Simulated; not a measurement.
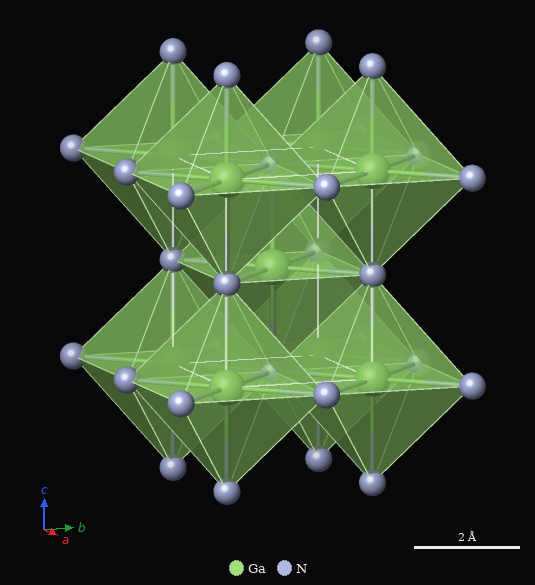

A polyhedral rendering, viewed slightly off an axis. Thin lines show the conventional unit cell, with boundary atoms drawn in all their periodic places. A few atoms beyond the faces are included.

GaN, space group I4/mmm (No. 139), a = 2.98 Å, b = 2.98 Å, c = 4.05 Å, α = 90.00°, β = 90.00°, γ = 90.00°.

Results below were computed with DFT, r2SCAN, plane waves, PAW; the settings were plane waves to 500 eV, k-points about 0.33 Å⁻¹ apart, no spin polarisation.

Predict the gap.

Answer. A semiconductor at this level, with a gap of 1.19 eV, indirect; the smallest direct gap is 3.82 eV.

What value of the electronic dielectric constant results?

Answer. ε∞ averages 6.9.

Its origin is a structure type filled with these elements by a generator (whether the compound takes this form wasn't checked). The cell was then strained or its atoms displaced on purpose. It was run through an electronic-structure code as a DFT input.

The run behind this (2 atoms in its input) needed 36 s on 2 threads of AMD EPYC 7R13 (Zen 3), with a peak memory of 0.92 GiB. The host was shared, so the time is rough. The program was a development build.
